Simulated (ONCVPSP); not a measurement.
# Pseudopotential generation for platinum: ONCV, PBE

Do these settings give a usable potential? It is generated, then checked for transferability, scattering, ghosts and hardness.

The numbers are computed with ONCVPSP 4.0.1 (PBE, scalar-relativistic, spin-unpolarised reference atom).

### Step 1. Starting point

Typed settings, in words:

* element: platinum (Pt, Z = 78)
* type: optimised norm-conserving Vanderbilt (ONCV)
* frozen core: [Kr] 4d10
* valence charge: 32
* reference configuration: 4f14 5s2 5p6 5d9 6s0.75 (charge +0.25)
* partial waves: 5s+6s: rc 1.55 bohr, ncon 4, nbas 8, qcut 6 1/bohr, 2 projectors; 5p: rc 1.15 bohr, ncon 4, nbas 8, qcut 7.9 1/bohr, 2 projectors, debl 1.7 Ha; 5d: rc 2.20 bohr, ncon 4, nbas 9, qcut 6.3 1/bohr, 2 projectors, debl 1.3 Ha; 4f: rc 0.80 bohr, ncon 3, nbas 7, qcut 21 1/bohr, local
* local potential: the f channel
* core correction: not asked for

An earlier all-electron run gives the scale for the radii.

All-electron outer shells of the reference configuration (PBE, scalar-relativistic, ld1.x):

```csv
shell,level (eV),outermost node (bohr),outermost maximum (bohr)
4d,-308.76,0.20,0.42
5s,-103.76,0.49,0.87
4f,-72.00,–,0.38
5p,-57.97,0.53,0.98
5d,-8.07,0.57,1.26
6s,-7.38,1.14,2.35
6p,-2.16,1.36,3.47
```

### Step 2. Generation

Pt.dat reads:

```
# ATOM AND REFERENCE CONFIGURATION
# atsym  z   nc   nv     iexc    psfile
  Pt 78.00    9    5        4      upf
#
#   n    l    f
    1    0    2.00
    2    0    2.00
    2    1    6.00
    3    0    2.00
    3    1    6.00
    3    2   10.00
    4    0    2.00
    4    1    6.00
    4    2   10.00
    4    3   14.00
    5    0    2.00
    5    1    6.00
    5    2    9.00
    6    0    0.75
#
# PSEUDOPOTENTIAL AND OPTIMIZATION
# lmax
    3
#
#   l,   rc,      ep,       ncon, nbas, qcut
    0    1.55    0.00    4    8    6.00
    1    1.15    0.00    4    8    7.90
    2    2.20    0.00    4    9    6.30
    3    0.80    0.00    3    7   21.00
#
# LOCAL POTENTIAL
# lloc, lpopt,  rc(5),   dvloc0
    3    5    0.80    0.00
#
# VANDERBILT-KLEINMAN-BYLANDER PROJECTORs
# l, nproj, debl
    0    2    2.50
    1    2    1.70
    2    2    1.30
    3    0    2.10
#
# MODEL CORE CHARGE
# icmod, fcfact, rcfact
    0    0.00    0.00
#
# LOG DERIVATIVE ANALYSIS
# epsh1, epsh2, depsh
   -5.00    5.00    0.04
#
# OUTPUT GRID
# rlmax, drl
    6.00    0.01
#
# TEST CONFIGURATIONS
# ncnf
    4
# nvcnf
#   n    l    f
    5
    4    3   14.00
    5    0    2.00
    5    1    6.00
    5    2    9.00
    6    0    1.00
#
    5
    4    3   14.00
    5    0    2.00
    5    1    6.00
    5    2    9.00
    6    0    0.00
#
    5
    4    3   14.00
    5    0    2.00
    5    1    6.00
    5    2    8.00
    6    0    0.00
#
    5
    4    3   14.00
    5    0    2.00
    5    1    6.00
    5    2   10.00
    6    0    0.00
#
```

On the command line:

```sh
oncvpsp.x < Pt.dat > Pt.out
```

The output, Pt.out (without the consistency checks and plot data):

```text
ONCVPSP  (Optimized Norm-Conservinng Vanderbilt PSeudopotential)
scalar-relativistic version 4.0.1

#   n    l    f        energy (Ha)
    1    0    2.00    -2.8826609E+03
    2    0    2.00    -5.0645598E+02
    2    1    6.00    -4.3885938E+02
    3    0    2.00    -1.1901705E+02
    3    1    6.00    -9.9335905E+01
    3    2   10.00    -7.8014713E+01
    4    0    2.00    -2.5630874E+01
    4    1    6.00    -1.9178037E+01
    4    2   10.00    -1.1346674E+01
    4    3   14.00    -2.6460709E+00
    5    0    2.00    -3.8130201E+00
    5    1    6.00    -2.1303987E+00
    5    2    9.00    -2.9674285E-01
    6    0    0.75    -2.7125170E-01

Reference configufation results
  iterations    27
  all-electron total energy (Ha)   -1.84134557D+04

Begin loop to  construct optimized pseudo wave functions
and semi-local pseudopoentials for all angular momenta

Calculating optimized projector #   1

 for l=   0

    Fraction of norm inside rc  0.958446
    Optimizing pswf for qcut=   6.00 a_B^-1,  ecut=  17.98 Ha
    Residual kinetic energy error=  6.52D-04 Ha

    Energy error per electron        Cutoff
         Ha          eV             Ha
         0.01000     0.27211       11.19
         0.00100     0.02721       16.94
         0.00010     0.00272       64.97
         0.00001     0.00027       80.49

Calculating optimized projector #   2

 for l=   0

    Fraction of norm inside rc  0.065469
    Optimizing pswf for qcut=   6.00 a_B^-1,  ecut=  17.98 Ha
    Residual kinetic energy error=  5.96D-04 Ha

    Energy error per electron        Cutoff
         Ha          eV             Ha
         0.01000     0.27211        6.07
         0.00100     0.02721       16.62
         0.00010     0.00272       45.39
         0.00001     0.00027       90.26

WARNING wellstate: negative energy specified for n= 6 l=  1
WARNING scattering state with energy  0.25000000
WARNING will be used for the first projector

   Wellstate for l =  1  n =  6
     eigenvalue =   0.2500
     asymptotic potential =   0.7500
     half-point radius =  3.3018

Calculating optimized projector #   1

 for l=   1

    Fraction of norm inside rc  0.594809
    Optimizing pswf for qcut=   7.91 a_B^-1,  ecut=  31.25 Ha
    Residual kinetic energy error=  3.21D-03 Ha

    Energy error per electron        Cutoff
         Ha          eV             Ha
         0.01000     0.27211       26.41
         0.00100     0.02721       67.18
         0.00010     0.00272      147.40
         0.00001     0.00027      172.58

Calculating optimized projector #   2

 for l=   1

    Fraction of norm inside rc  0.060137
    Optimizing pswf for qcut=   7.91 a_B^-1,  ecut=  31.25 Ha
    Residual kinetic energy error=  7.66D-04 Ha

    Energy error per electron        Cutoff
         Ha          eV             Ha
         0.01000     0.27211       19.11
         0.00100     0.02721       30.25
         0.00010     0.00272       61.14
         0.00001     0.00027      186.33

   Wellstate for l =  2  n =  7
     eigenvalue =   1.0033
     asymptotic potential =   1.5033
     half-point radius =  5.5955

Calculating optimized projector #   1

 for l=   2

    Fraction of norm inside rc  0.799217
    Optimizing pswf for qcut=   6.29 a_B^-1,  ecut=  19.79 Ha
    Residual kinetic energy error=  1.14D-05 Ha

    Energy error per electron        Cutoff
         Ha          eV             Ha
         0.01000     0.27211       12.48
         0.00100     0.02721       15.49
         0.00010     0.00272       17.71
         0.00001     0.00027       20.83

Calculating optimized projector #   2

 for l=   2

    Fraction of norm inside rc  0.090587
    Optimizing pswf for qcut=   6.29 a_B^-1,  ecut=  19.79 Ha
    Residual kinetic energy error=  1.30D-05 Ha

    Energy error per electron        Cutoff
         Ha          eV             Ha
         0.01000     0.27211       11.42
         0.00100     0.02721       15.07
         0.00010     0.00272       17.73
         0.00001     0.00027       20.54

Calculating optimized projector #   1

 for l=   3

    Fraction of norm inside rc  0.883658
    Optimizing pswf for qcut=  21.00 a_B^-1,  ecut= 220.48 Ha
    Residual kinetic energy error=  2.88D-05 Ha

    Energy error per electron        Cutoff
         Ha          eV             Ha
         0.01000     0.27211      174.46
         0.00100     0.02721      194.17
         0.00010     0.00272      210.20
         0.00001     0.00027      399.11

Construct Vanderbilt / Kleinmman-Bylander projectors

B matrix Hermiticity error, ll=   0
   1   2    5.9358E-04

  Orthonormal projector coefficients  5.4141E+01  3.1614E+00

B matrix Hermiticity error, ll=   1
   1   2    4.1096E-04

  Orthonormal projector coefficients  4.2145E+01  1.9341E+00

B matrix Hermiticity error, ll=   2
   1   2   -1.1720E-04

  Orthonormal projector coefficients  1.6218E+01 -2.6425E+00

Pseudoatom total energy -517.905981

Diagnostic tests using Vanderbilt-Kleinman-Bylander pseudopotentials
  1 or more projectors used as specified by nproj input data

   l    rcore       rmatch      e in        delta e   norm test  slope test

   0   1.5577201   1.6050159  -3.8130201   0.0000048   1.0002652   1.0002488
   0   1.5577201   1.6050159  -0.2712517   0.0000060   1.0000520   1.0000418

   1   1.1550224   1.1900914  -2.1303987  -0.0000327   1.0002227   1.0002749
   1   1.1550224   1.1900914   0.2500000   0.0000155   1.0005324   1.0005324

   2   2.2038007   2.2707129  -0.2967429  -0.0000023   1.0000985   1.0001026
   2   2.2038007   2.2707129   1.0032571   0.0000094   1.0001967   1.0001967

   3   0.8018877   0.8262348  -2.6460709  -0.0000762   0.9999725   1.0000079

 Testing for bound ghosts
   n   l    E NL Schr. Eq   E Basis Diag.   E Cutoff

       0                      -33.873812    109.14  WARNING - GHOST(-)
   1   0       -3.813015       -3.809240    109.14
   2   0       -0.271246       -0.214902    109.14

       1                      -16.283419    226.49  WARNING - GHOST(-)
   2   1       -2.130431       -2.129353    226.49

       2                      -10.798113     91.37  WARNING - GHOST(-)
   3   2       -0.296745       -0.295486     91.37

 Testing for highly-localized positive-energy ghosts
       l    <radius>/rc     E Basis Diag.   E Cutoff

       0        0.902160        5.960065    109.14  WARNING - GHOST(+)

Test configuration 0

   n   l     f        eae           eps        diff
   1   0  2.0000-2882.66088156
   2   0  2.0000 -506.45598094
   2   1  6.0000 -438.85937826
   3   0  2.0000 -119.01704881
   3   1  6.0000  -99.33590477
   3   2 10.0000  -78.01471337
   4   0  2.0000  -25.63087399
   4   1  6.0000  -19.17803731
   4   2 10.0000  -11.34667371
   4   3 14.0000   -2.64607092   -2.64614714   -7.62D-05
   5   0  2.0000   -3.81302015   -3.81301535    4.80D-06
   5   1  6.0000   -2.13039870   -2.13043140   -3.27D-05
   5   2  9.0000   -0.29674285   -0.29674517   -2.31D-06
   6   0  0.7500   -0.27125170   -0.27124567    6.03D-06

    Total energies and differences
      AE_ref= -1.84134557D+04  AE_tst= -1.84134557D+04  dif=  0.00D+00
      PS_ref= -5.17905981D+02  PS_tst= -5.17905981D+02  dif=  5.68D-13
      PSP excitation error= -5.68D-13

Test configuration 1

   n   l     f        eae           eps        diff
   1   0  2.0000-2882.58977367
   2   0  2.0000 -506.38549181
   2   1  6.0000 -438.78887724
   3   0  2.0000 -118.94638657
   3   1  6.0000  -99.26524108
   3   2 10.0000  -77.94410828
   4   0  2.0000  -25.56009571
   4   1  6.0000  -19.10726267
   4   2 10.0000  -11.27592159
   4   3 14.0000   -2.57529182   -2.57393828    1.35D-03
   5   0  2.0000   -3.74179352   -3.74128971    5.04D-04
   5   1  6.0000   -2.05865417   -2.05859765    5.65D-05
   5   2  9.0000   -0.22568882   -0.22568011    8.70D-06
   6   0  1.0000   -0.20797764   -0.20795880    1.88D-05

    Total energies and differences
      AE_ref= -1.84134557D+04  AE_tst= -1.84135155D+04  dif= -5.98D-02
      PS_ref= -5.17905981D+02  PS_tst= -5.17965834D+02  dif= -5.99D-02
      PSP excitation error=  2.33D-05

Test configuration 2

   n   l     f        eae           eps        diff
   1   0  2.0000-2882.89240984
   2   0  2.0000 -506.68531004
   2   1  6.0000 -439.08875233
   3   0  2.0000 -119.24688898
   3   1  6.0000  -99.56574982
   3   2 10.0000  -78.24436605
   4   0  2.0000  -25.86106209
   4   1  6.0000  -19.40820667
   4   2 10.0000  -11.57675623
   4   3 14.0000   -2.87621042   -2.88144093   -5.23D-03
   5   0  2.0000   -4.04436786   -4.04623592   -1.87D-03
   5   1  6.0000   -2.36315234   -2.36357726   -4.25D-04
   5   2  9.0000   -0.52566799   -0.52576102   -9.30D-05

    Total energies and differences
      AE_ref= -1.84134557D+04  AE_tst= -1.84131776D+04  dif=  2.78D-01
      PS_ref= -5.17905981D+02  PS_tst= -5.17627785D+02  dif=  2.78D-01
      PSP excitation error= -1.41D-04

Test configuration 3

   n   l     f        eae           eps        diff
   1   0  2.0000-2883.36447650
   2   0  2.0000 -507.15873813
   2   1  6.0000 -439.56215014
   3   0  2.0000 -119.71931376
   3   1  6.0000 -100.03816843
   3   2 10.0000  -78.71701409
   4   0  2.0000  -26.33295258
   4   1  6.0000  -19.88008133
   4   2 10.0000  -12.04865177
   4   3 14.0000   -3.34775115   -3.35003296   -2.28D-03
   5   0  2.0000   -4.51160619   -4.51240029   -7.94D-04
   5   1  6.0000   -2.82397749   -2.82407567   -9.82D-05
   5   2  8.0000   -0.95099938   -0.95075579    2.44D-04

    Total energies and differences
      AE_ref= -1.84134557D+04  AE_tst= -1.84124439D+04  dif=  1.01D+00
      PS_ref= -5.17905981D+02  PS_tst= -5.16893986D+02  dif=  1.01D+00
      PSP excitation error= -2.01D-04

Test configuration 4

   n   l     f        eae           eps        diff
   1   0  2.0000-2882.50134383
   2   0  2.0000 -506.29345900
   2   1  6.0000 -438.69694839
   3   0  2.0000 -118.85496228
   3   1  6.0000  -99.17382658
   3   2 10.0000  -77.85240507
   4   0  2.0000  -25.46897974
   4   1  6.0000  -19.01609151
   4   2 10.0000  -11.18457832
   4   3 14.0000   -2.48402713   -2.49027229   -6.25D-03
   5   0  2.0000   -3.65290166   -3.65527386   -2.37D-03
   5   1  6.0000   -1.97467561   -1.97510168   -4.26D-04
   5   2 10.0000   -0.16395573   -0.16399915   -4.34D-05

    Total energies and differences
      AE_ref= -1.84134557D+04  AE_tst= -1.84135162D+04  dif= -6.05D-02
      PS_ref= -5.17905981D+02  PS_tst= -5.17966377D+02  dif= -6.04D-02
      PSP excitation error= -7.39D-05
```

Run time: 3.4 s. Hardware: 1 thread of Intel Xeon 6975P-C, shared host.

The projector energies used in the p channel were -2.130, 0.250 Ha; the program set a typed value aside.

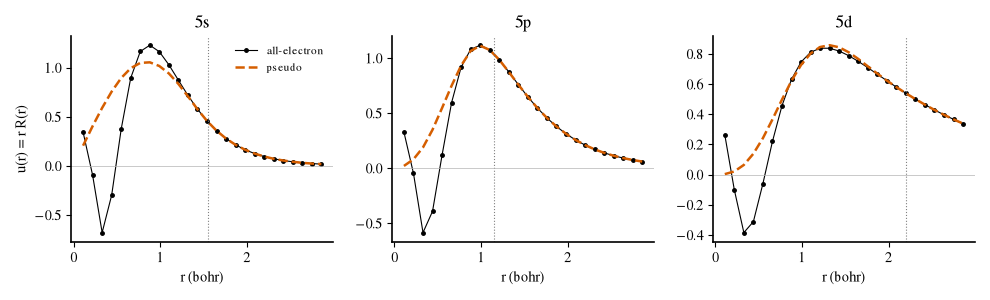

All-electron and pseudo partial waves (5s, 5p, 5d), with the matching radii dotted. The curves join 26 sampled radii, too few to resolve the innermost nodes.

### Step 3. Transferability, from the output's test configurations

The tests as a table, with energies relative to 4f14 5s2 5p6 5d9 6s0.75.

| valence configuration | charge | ΔE all-electron (eV) | error AE − PS (meV) |
| --- | --- | --- | --- |
| 4f14 5s2 5p6 5d9 6s1 | 0 | -1.628 | +0.6 |
| 4f14 5s2 5p6 5d9 6s0 | +1 | 7.566 | -3.8 |
| 4f14 5s2 5p6 5d8 6s0 | +2 | 27.532 | -5.5 |
| 4f14 5s2 5p6 5d10 6s0 | 0 | -1.645 | -2.0 |

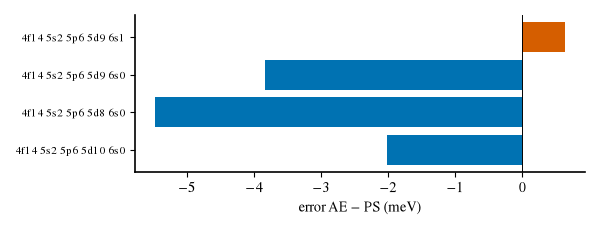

Error of the potential in each test configuration.

### Step 4. Does it scatter like the atom?

Taken from the files of the generation run. The phase is arctan(r·R′/R) of the radial function R, unwrapped, with energies in Ha. A pole is an energy at which the radial function vanishes at the test radius. The pseudo phase is shifted by a multiple of π to meet the all-electron one at the reference energy. Levels narrower than the energy grid can be missing from the poles. The last column is the largest difference on the grid between −0.5 and +0.5 Ha.

| channel | radius (bohr) | reference (Ha) | poles AE | poles PS | window around the reference with phases within 0.05 rad (Ha) | largest difference near zero (rad) |
| --- | --- | --- | --- | --- | --- | --- |
| s | 1.58 | -0.27 | -3.36 | -3.36 | below 4.5 | 0.001 |
| p | 1.17 | -2.13 | 2.34 | 2.34 | the whole range | 0.000 |
| d | 2.23 | -0.30 | 0.11, 4.73 | 0.11, 4.79 | the whole range | 0.000 |
| f | 0.81 | -2.65 | -0.76 | -0.48 | -3.8 to 0.6 | 0.044 |

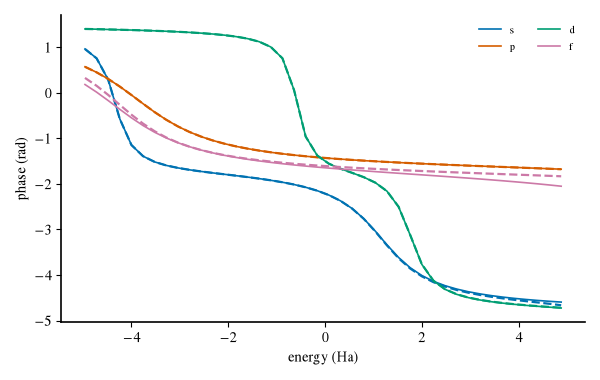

Phases by channel: all-electron solid, pseudo dashed.

### Step 5. Convergence and ghost test

From the same output: the cutoffs (Ha) at which the residual kinetic energy of the hardest occupied pseudo-wave falls to 1 and 0.1 mHa per electron are 194 Ha and 210 Ha.

The program's own ghost test: GHOST(-) flagged for s at -921.8 eV, p at -443.1 eV, d at -293.8 eV; GHOST(+) flagged for s at 162.2 eV.

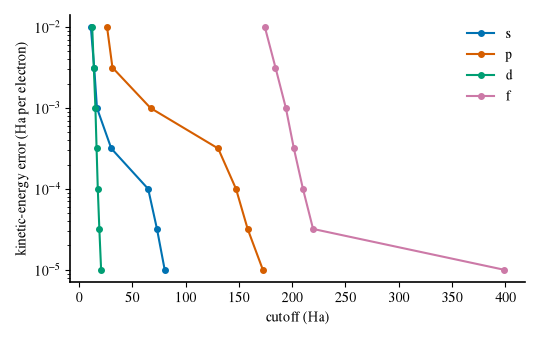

Convergence profile of the first projector's wave in each channel.

### Step 6. Results

| quantity | value |
| --- | --- |
| cutoffs for 1 and 0.1 mHa per electron, occupied waves | 194 Ha and 210 Ha |
| bound ghosts | s at -921.75 eV, p at -443.09 eV, d at -293.83 eV |
| GHOST(+) flags | s at 162 eV |
| largest test error (AE − PS) | -5.5 meV, for 4f14 5s2 5p6 5d8 6s0 |
| largest phase difference near zero energy, channels read | 0.044 rad |
| projector energies reset by the program | p: -2.130, 0.250 Ha |

What this shows: A bound ghost (s, p, d) makes it unfit for use: electrons can fall into a state that the atom doesn't have. Close by lies the frozen 4d level (-308.8 eV). The worst unpolarised test, 4f14 5s2 5p6 5d8 6s0, is off by 5.5 meV on 27.5 eV; by total energies transferability rates as good. Atomic tests can pass in spite of a ghost, since they solve only for the levels asked. The potential is very hard: the looser tolerance needs 194 Ha. At the looser tolerance the 4f wave is the slowest; 5p needs 67 Ha. Of the channels read, f scatters worst near zero energy, by up to 0.04 rad. The program also flags highly localised states, GHOST(+) (s).
